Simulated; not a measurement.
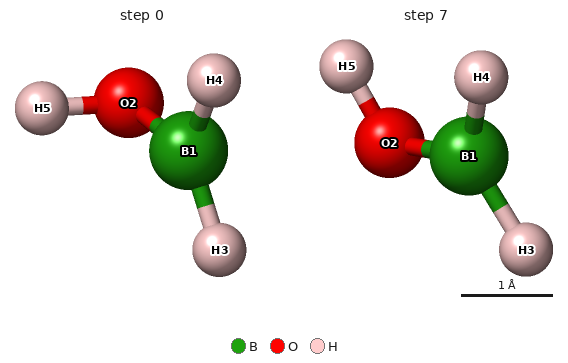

The structure of BH$_{3}$O (coarse preliminary run) before (left) and after (right) a relaxation, at one scale.

A ball-and-stick model, seen from a free direction.

The start comes from a force field.

These are results of an electronic-structure code, RKS PBE-D4/def2-SVP, not measurements. Settings: force threshold 0.03 eV/Å; at most 200 steps.

### Summarise the run.

After 7 geometry steps the energy has fallen by 1.068 eV. The largest force component goes from 4.1 to 0.019 eV/Å. The largest move after the best rigid fit is that of O2, 0.54 Å. By element the largest moves are O 0.54 Å, H 0.52 Å, B 0.08 Å. Among the contacts that change: B1–O2 1.485 → 1.355 Å, B1–H3 1.154 → 1.217 Å, B1–H4 1.167 → 1.223 Å, O2–H5 0.996 → 0.974 Å. Among the angles between lasting bonds that change: B1–O2–H5 101.9° → 112.6°, O2–B1–H4 116.5° → 121.0°, O2–B1–H3 119.9° → 116.0°. Among other motions, groups turn about B1–O2 by about 85°. The run took about 6 core-seconds on a shared host.
